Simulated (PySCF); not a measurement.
# Run report: C4H5NS, excited-state calculation

- system: C4H5NS
- method: TDDFT PBE0/def2-SVPD, vertical, gas phase, core orbitals frozen in the response (PySCF 2.14.0)

The geometry comes from this level: GFN2-xTB, MD frame at 1000 fs, 600 K. It belongs to a series of runs on one base structure; here: MD frame at 1000 fs, 600 K.

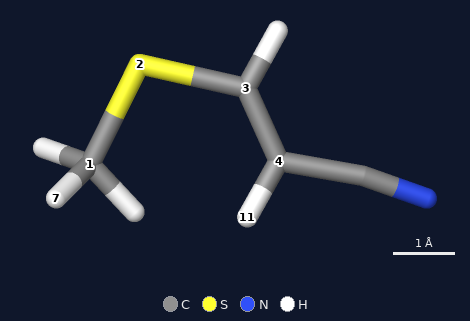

*The input geometry (stick view, seen on its broad side; atoms are numbered from 1 in the order of the input).*

## The input
```
{"job": {"kind": "uv", "xc": "PBE0", "basis": "def2-SVPD", "nstates": 5, "ntriplets": 0}, "charge": 0, "multiplicity": 1}
C     -1.331200    -2.525900    -0.556900
S     -1.411800    -0.662600    -0.500400
C      0.317500    -0.167700    -0.494600
C      1.372200    -0.971700    -0.498400
C      2.705200    -0.536400    -0.616400
N      3.819500    -0.390900    -0.871900
H     -1.579500    -3.179700     0.308100
H     -0.308200    -2.878300    -0.646700
H     -2.110000    -2.756700    -1.360200
H      0.328100     0.887800    -0.749600
H      1.350600    -2.000200    -0.170200
```

The first line tells a small driver script what to run in PySCF; the rest is the geometry in Å.

Launch command:
```bash
OMP_NUM_THREADS=1 python <driver script> task.json out
```

## Log
```
coarse grid: 10136 points
cycle   1  E = -607.5451710187  dE =  6.199e-01  |g| = 3.954e-01  |ddm| = 4.803e+00
cycle   2  E = -607.4035699158  dE =  1.416e-01  |g| = 8.744e-01  |ddm| = 1.675e+00
cycle   3  E = -607.5872415177  dE = -1.837e-01  |g| = 7.903e-02  |ddm| = 1.144e+00
cycle   4  E = -607.5884345630  dE = -1.193e-03  |g| = 4.164e-02  |ddm| = 1.599e-01
cycle   5  E = -607.5888473000  dE = -4.127e-04  |g| = 1.478e-02  |ddm| = 8.833e-02
cycle   6  E = -607.5889124187  dE = -6.512e-05  |g| = 3.326e-03  |ddm| = 3.218e-02
cycle   7  E = -607.5889151958  dE = -2.777e-06  |g| = 1.076e-03  |ddm| = 6.729e-03
final grid: 94432 points
cycle   8  E = -607.6537215450  dE = -1.883e-05  |g| = 8.373e-03  |ddm| = 8.188e-02
cycle   9  E = -607.6537037013  dE =  1.784e-05  |g| = 1.147e-02  |ddm| = 3.040e-02
cycle  10  E = -607.6537407567  dE = -3.706e-05  |g| = 7.037e-04  |ddm| = 1.900e-02
cycle  11  E = -607.6537408919  dE = -1.352e-07  |g| = 2.656e-04  |ddm| = 1.847e-03
cycle  12  E = -607.6537409048  dE = -1.287e-08  |g| = 1.438e-04  |ddm| = 4.771e-04
cycle  13  E = -607.6537409091  dE = -4.328e-09  |g| = 4.355e-05  |ddm| = 1.961e-04
cycle  14  E = -607.6537409095  dE = -4.479e-10  |g| = 9.724e-06  |ddm| = 8.133e-05
```

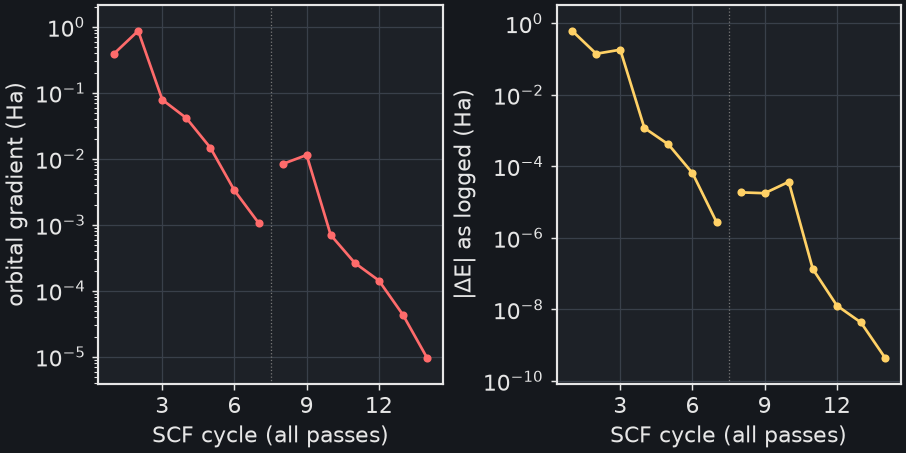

*Convergence of the self-consistent field: orbital gradient and size of the energy change against the SCF cycle. The dotted line marks the change from a coarse to the final integration grid.*

The first 7 cycles use a coarse grid, the final grid takes over at cycle 8, and the field converges after 14 cycles in all.

```
converged SCF energy = -607.6537409095

Static polarisability (au): isotropic 80.944, principal 51.003 68.698 123.130

Singlet excitations
state   eV       nm        f      main configurations
  1   4.8978    253.1   0.36755   H->L 0.95
  2   5.3834    230.3   0.00231   H->L+1 0.88
  3   5.9026    210.1   0.01411   H->L+2 0.86
  4   6.2429    198.6   0.00824   H->L+3 0.51, H-2->L 0.42
  5   6.2828    197.3   0.01340   H-2->L 0.47, H->L+3 0.45
```

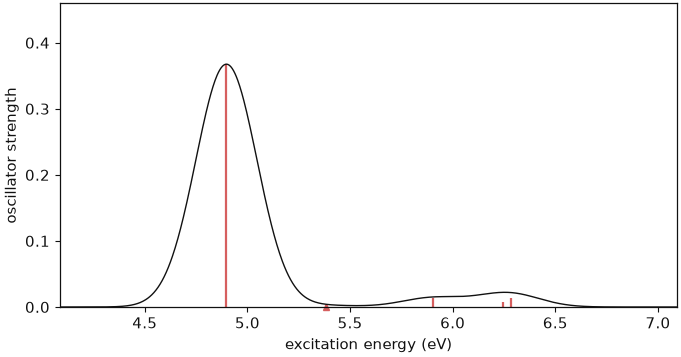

*Computed excitations as sticks (degenerate states added up, dark ones marked on the axis), with a Gaussian envelope of 0.35 eV full width at half maximum, scaled to the tallest.*

Of the 5 states the lowest lies at 4.90 eV (f = 0.368); the strongest line is at 4.90 eV, or 253 nm (f = 0.368).

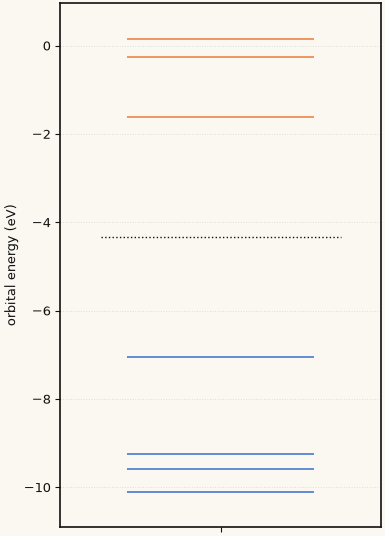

*Orbital energies near the frontier; the dotted line parts filled from empty levels, and levels within 0.02 eV of each other stand side by side.*

Highest filled −7.06 eV, lowest empty −1.62 eV, 5.44 eV apart.

## Key numbers

| quantity | value |
| --- | --- |
| outcome | converged |
| total energy | −607.653741 hartree |
| HOMO | −7.06 eV |
| LUMO | −1.62 eV |
| dipole moment | 4.62 D |
| mean polarisability | 80.94 a.u. |
| lowest excitation | 4.90 eV |
| hardware | 1 CPU thread, shared host |
| wall time | 41 s |
| peak memory | 0.73 GiB |

Hardware: one thread of Intel Xeon at 2.5 GHz. The machine was shared with other jobs.
